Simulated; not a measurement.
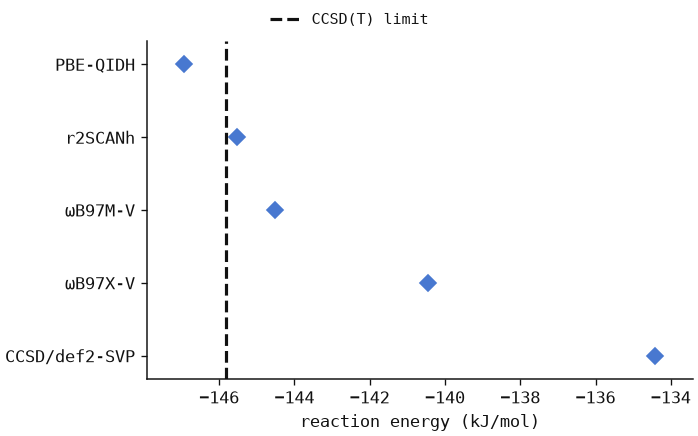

Electronic reaction energy of C₂H₈AlB (C[B](C)[AlH2]) + BH₃S₂ (SBS) → AlBH₄S₂ ([AlH2][S]BS) + C₂H₇B (CBC) (SMILES in brackets) at several levels (functionals in def2-TZVPP unless a basis is named), isolated molecules at PBE0-D4 triple-zeta geometries, minima by their frequencies, no zero-point or thermal terms. The line is frozen-core CCSD(T) at the basis limit (MP2 extrapolated from triple and quadruple zeta, plus CCSD(T) less MP2 in a smaller set). PBE-QIDH holds a correlation term that converges slowly with the basis, so part of the distance to the limit is basis error. No dispersion term is added to PBE-QIDH and r2SCANh. The distance of CCSD/def2-SVP to the limit includes basis error.

> Which level comes closest to the line (CCSD(T) limit), and which misses most?

Closest r2SCANh (−145.5 kJ/mol), against −145.8 kJ/mol; farthest CCSD/def2-SVP (−134.4 kJ/mol).

> Give the values.

| level | kJ/mol | less CCSD(T) limit |
| --- | --- | --- |
| PBE-QIDH | −146.9 | −1.1 |
| r2SCANh | −145.5 | 0.3 |
| ωB97M-V | −144.5 | 1.3 |
| ωB97X-V | −140.5 | 5.3 |
| CCSD/def2-SVP | −134.4 | 11.4 |
| CCSD(T) limit | −145.8 | 0.0 |

Caveats: one conformer of each flexible molecule.
